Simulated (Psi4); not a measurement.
## SiF4: single-point calculation

- system: SiF4
- method: BP86/6-311+G**, RKS (Psi4 1.11)

The geometry comes from this level: PBE0-D4/def2-TZVP.

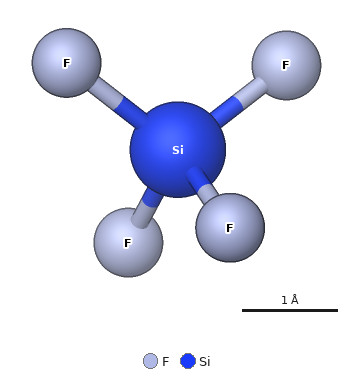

The input geometry (ball-and-stick view, seen at a tilt).

**Input file (f4si.inp)**
```
memory 1.6 GB

molecule system {
  0 1
  F      0.143200    -0.791930     1.338460
  Si     0.000000     0.000000     0.000000
  F     -1.047100     1.144420     0.181750
  F     -0.477230    -0.967810    -1.129040
  F      1.381130     0.615320    -0.391170
  units angstrom
  symmetry c1
}

set {
  reference            rks
  puream               true
  scf_type             direct
  dft_radial_points    99
  dft_spherical_points 590
  ints_tolerance       1e-12
  maxiter              60
}

E, wfn = energy('bp86/6-311+G**', return_wfn=True)
print_variables()
```

Machine: 1 thread of Intel Xeon (Granite Rapids), 12 GiB of memory available, shared host.

Launched with:
```bash
psi4 -i f4si.inp -o f4si.out -n 1
```

**The program's output**
```
Psi4 1.11 release

   => Loading Basis Set <=

    Name: 6-311+G**
    Role: ORBITAL
    Keyword: BASIS

         ---------------------------------------------------------
                                   SCF
                              RKS Reference
                        1 Threads,   1525 MiB Core
         ---------------------------------------------------------

  ==> Geometry <==

    Molecular point group: c1
    Full point group: C1

    Geometry (in Angstrom), charge = 0, multiplicity = 1:

       Center              X                  Y                   Z               Mass
    ------------   -----------------  -----------------  -----------------  -----------------
         F            0.143200000000    -0.791930000000     1.338460000000    18.998403162730
         SI           0.000000000000     0.000000000000     0.000000000000    27.976926534650
         F           -1.047100000000     1.144420000000     0.181750000000    18.998403162730
         F           -0.477230000000    -0.967810000000    -1.129040000000    18.998403162730
         F            1.381130000000     0.615320000000    -0.391170000000    18.998403162730

  Running in c1 symmetry.

  Rotational constants: A =      0.13642  B =      0.13642  C =      0.13642 [cm^-1]
  Rotational constants: A =   4089.80896  B =   4089.68736  C =   4089.67879 [MHz]
  Nuclear repulsion =  271.610939525492370

  Charge       = 0
  Multiplicity = 1
  Electrons    = 50
  Nalpha       = 25
  Nbeta        = 25

  ==> Algorithm <==

  SCF Algorithm Type is DIRECT.
  DIIS enabled.
  MOM disabled.
  Fractional occupation disabled.
  Guess Type is SAD.
  Energy threshold   = 1.00e-06
  Density threshold  = 1.00e-06
  Integral threshold = 1.00e-12

  ==> Primary Basis <==

  Basis Set: 6-311+G**
    Blend: 6-311+G**
    Number of shells: 54
    Number of basis functions: 118
    Number of Cartesian functions: 123
    Spherical Harmonics?: true
    Max angular momentum: 2

  ==> DFT Potential <==

   => LibXC <=

    Version 7.1.2

   => Composite Functional: BP86 <=

    BP86 GGA Exchange-Correlation Functional

    Deriv               =              1
    GGA                 =           TRUE
    Meta                =          FALSE

    Exchange Hybrid     =          FALSE
    MP2 Hybrid          =          FALSE

   => Exchange Functionals <=

    1.0000     XC_GGA_X_B88

   => Correlation Functionals <=

    1.0000     XC_GGA_C_P86

   => LibXC Density Thresholds  <==

    XC_GGA_C_P86:  1.00E-15
    XC_GGA_X_B88:  1.00E-15

   => Molecular Quadrature <=

    Radial Scheme          =       TREUTLER
    Pruning Scheme         =           NONE
    Nuclear Scheme         =       TREUTLER

    Blocking Scheme        =         OCTREE
    BS radius alpha        =              1
    Pruning alpha          =              1
    Radial Points          =             99
    Spherical Points       =            590
    Total Points           =         284005
    Total Blocks           =           2164
    Max Points             =            256
    Max Functions          =            110
    Weights Tolerance      =       1.00E-15

   => Loading Basis Set <=

    Name: (6-311+G** AUX)
    Role: JKFIT
    Keyword: DF_BASIS_SCF

  Starting with a DF guess...

  ==> Integral Setup <==

  DFHelper Memory: AOs need 0.061 GiB; user supplied 0.450 GiB.
  SCF_SUBTYPE=INCORE selected. In-core MEM_DF algorithm will be used.
  Using in-core AOs.

  ==> MemDFJK: Density-Fitted J/K Matrices <==

    J tasked:                   Yes
    K tasked:                    No
    wK tasked:                   No
    Memory [MiB]:               460
    Algorithm:                 Core
    Schwarz Cutoff:           1E-12
    Mask sparsity (%):       3.6771
    Fitting Condition:        1E-10

   => Auxiliary Basis Set <=

  Basis Set: (6-311+G** AUX)
    Blend: HEAVY-AUG-CC-PVTZ-JKFIT
    Number of shells: 162
    Number of basis functions: 562
    Number of Cartesian functions: 704
    Spherical Harmonics?: true
    Max angular momentum: 4

  Cached 100.0% of DFT collocation blocks in 0.668 [GiB].

  Minimum eigenvalue in the overlap matrix is 4.6159850002E-04.
  Reciprocal condition number of the overlap matrix is 6.5744408325E-05.
    Using symmetric orthogonalization.

  ==> Pre-Iterations <==

  SCF Guess: Superposition of Atomic Densities via on-the-fly atomic UHF (no occupation information).

   -------------------------
    Irrep   Nso     Nmo
   -------------------------
     A        118     118
   -------------------------
    Total     118     118
   -------------------------

  ==> Iterations <==

                           Total Energy        Delta E     RMS |[F,P]|

   @DF-RKS iter SAD:  -688.89044697943154   -6.88890e+02   0.00000e+00
   @DF-RKS iter   1:  -689.07287968656351   -1.82433e-01   7.18790e-03 ADIIS/DIIS
   @DF-RKS iter   2:  -688.66576629488145    4.07113e-01   1.23324e-02 ADIIS/DIIS
   @DF-RKS iter   3:  -689.25931946235175   -5.93553e-01   8.70559e-04 ADIIS/DIIS
   @DF-RKS iter   4:  -689.26146198072524   -2.14252e-03   6.56645e-05 DIIS
   @DF-RKS iter   5:  -689.26147868562055   -1.67049e-05   1.71760e-05 DIIS
   @DF-RKS iter   6:  -689.26147971236435   -1.02674e-06   4.56481e-06 DIIS
   @DF-RKS iter   7:  -689.26147980283895   -9.04746e-08   9.40832e-08 DIIS

  DF guess converged.

  ==> DirectJK: Integral-Direct J/K Matrices <==

    J tasked:                  Yes
    K tasked:                   No
    wK tasked:                  No
    Integrals threads:           1
    Screening Type:           CSAM
    Screening Cutoff:        1E-12
    Incremental Fock:           No

   @RKS iter   8:  -689.26145324969900   -6.89261e+02   5.08735e-07 DIIS
   @RKS iter   9:  -689.26145325057780   -8.78799e-10   3.00502e-07 DIIS
  Energy and wave function converged.

  ==> Post-Iterations <==

   Electrons on quadrature grid:
      Ntotal   =   50.0000010746 ; deviation = 1.075e-06

    Orbital Energies [Eh]
    ---------------------

    Doubly Occupied:

       1A    -65.589951     2A    -24.321065     3A    -24.321056
       4A    -24.321054     5A    -24.321039     6A     -5.204620
       7A     -3.615224     8A     -3.615224     9A     -3.615224
      10A     -1.180638    11A     -1.144590    12A     -1.144587
      13A     -1.144583    14A     -0.569636    15A     -0.501674
      16A     -0.501672    17A     -0.501670    18A     -0.446212
      19A     -0.446210    20A     -0.438703    21A     -0.438703
      22A     -0.438702    23A     -0.401067    24A     -0.401064
      25A     -0.401063

    Virtual:

      26A     -0.045920    27A      0.023220    28A      0.023221
      29A      0.023222    30A      0.076290    31A      0.086027
      32A      0.086028    33A      0.086033    34A      0.195655
      35A      0.195659    36A      0.202196    37A      0.202197
      38A      0.202198    39A      0.242760    40A      0.263426
      41A      0.263427    42A      0.263429    43A      0.292091
      44A      0.292093    45A      0.292094    46A      0.307967
      47A      0.379752    48A      0.379755    49A      0.379759
      50A      0.397214    51A      0.397226    52A      0.397227
      53A      0.543296    54A      0.543297    55A      0.629831
      56A      0.875338    57A      0.875348    58A      0.875349
      59A      1.138043    60A      1.138045    61A      1.138046
      62A      1.221466    63A      1.221472    64A      1.221472
      65A      1.228096    66A      1.228100    67A      1.252562
      68A      1.252569    69A      1.252570    70A      1.336201
      71A      1.355298    72A      1.355303    73A      1.355304
      74A      1.860532    75A      1.868037    76A      1.868044
      77A      1.868050    78A      3.579932    79A      3.579934
      80A      3.579935    81A      3.611968    82A      3.611970
      83A      3.611972    84A      3.612622    85A      3.612624
      86A      3.634459    87A      3.634460    88A      3.634462
      89A      3.733305    90A      3.733306    91A      3.733310
      92A      3.778832    93A      3.808948    94A      3.808958
      95A      4.134235    96A      4.134241    97A      4.134248
      98A      5.649244    99A      6.035168   100A      6.035176
     101A      6.128665   102A      6.128675   103A      6.128679
     104A      6.136548   105A      6.136554   106A      6.136558
     107A      6.187887   108A      6.239063   109A      6.239068
     110A      6.239072   111A     11.205592   112A     11.205593
     113A     11.205608   114A     66.243632   115A     66.243636
     116A     66.243647   117A     66.245019   118A    140.472019

    Final Occupation by Irrep:
              A
    DOCC [    25 ]
    NA   [    25 ]
    NB   [    25 ]

  @RKS Final Energy:  -689.26145325057780

   => Energetics <=

    Nuclear Repulsion Energy =            271.6109395254923697
    One-Electron Energy =               -1498.7359218939473067
    Two-Electron Energy =                 600.8957239888552522
    DFT Exchange-Correlation Energy =     -63.0321948709780173
    Empirical Dispersion Energy =           0.0000000000000000
    VV10 Nonlocal Energy =                  0.0000000000000000
    Total Energy =                       -689.2614532505778016

Computation Completed

Properties will be evaluated at   0.000000,   0.000000,   0.000000 [a0]

Properties computed using the SCF density matrix

 Multipole Moments:

 ------------------------------------------------------------------------------------
     Multipole            Electronic (a.u.)      Nuclear  (a.u.)        Total (a.u.)
 ------------------------------------------------------------------------------------

 L = 1.  Multiply by 2.5417464519 to convert [e a0] to [Debye]
 Dipole X            :         -0.0000233            0.0000000           -0.0000233
 Dipole Y            :         -0.0000322            0.0000000           -0.0000322
 Dipole Z            :         -0.0000095           -0.0000000           -0.0000095
 Magnitude           :                                                    0.0000409

 ------------------------------------------------------------------------------------

	total time  =          7 seconds =       0.12 minutes

  Variable Map:
  ----------------------------------------------------------------------------
  "CURRENT ENERGY"              =>    -689.261453250578
  "CURRENT REFERENCE ENERGY"    =>    -689.261453250578
  "DD SOLVATION ENERGY"         =>       0.000000000000
  "DFT FUNCTIONAL TOTAL ENERGY" =>    -689.261453250578
  "DFT TOTAL ENERGY"            =>    -689.261453250578
  "DFT VV10 ENERGY"             =>       0.000000000000
  "DFT XC ENERGY"               =>     -63.032194870978
  "GRID ELECTRONS ALPHA"        =>      25.000000537283
  "GRID ELECTRONS BETA"         =>      25.000000537283
  "GRID ELECTRONS TOTAL"        =>      50.000001074565
  "NUCLEAR REPULSION ENERGY"    =>     271.610939525492
  "ONE-ELECTRON ENERGY"         =>   -1498.735921893947
  "PCM POLARIZATION ENERGY"     =>       0.000000000000
  "PE ENERGY"                   =>       0.000000000000
  "SCF ITERATION ENERGY"        =>    -689.261453250578
  "SCF ITERATIONS"              =>       9.000000000000
  "SCF TOTAL ENERGY"            =>    -689.261453250578
  "TWO-ELECTRON ENERGY"         =>     600.895723988855
  "XC GRID RADIAL POINTS"       =>      99.000000000000
  "XC GRID SPHERICAL POINTS"    =>     590.000000000000
  "XC GRID TOTAL POINTS"        =>  284005.000000000000

  Array Variable Map:
  ----------------------------------------------------------------------------
  "CURRENT DIPOLE"              =>      -0.000023323477 ... -0.000009454687 1 by 3
  "SCF DIPOLE"                  =>      -0.000023323477 ... -0.000009454687 1 by 3
  "SCF TOTAL ENERGIES"          =>    -689.261453249699 ... -689.261453250578 1 by 2

    Psi4 run time: 0:00:07.07
```

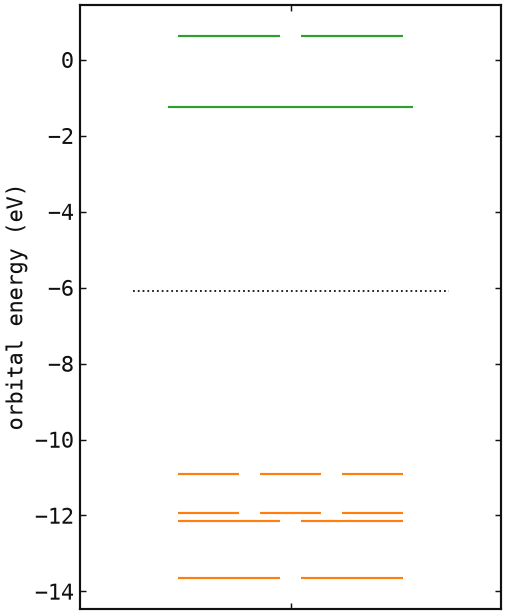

Orbital energies near the frontier; the dotted line parts filled from empty levels, and levels within 0.02 eV of each other stand side by side. Highest filled −10.91 eV, lowest empty −1.25 eV, 9.66 eV apart.

**Results in brief**

| quantity | value |
| --- | --- |
| outcome | converged |
| total energy | −689.261453 hartree |
| basis functions | 118 |
| HOMO | −10.91 eV |
| LUMO | −1.25 eV |
| dipole moment | 0.00 D |
| wall time | 8.4 s |
| peak memory | 0.97 GiB |
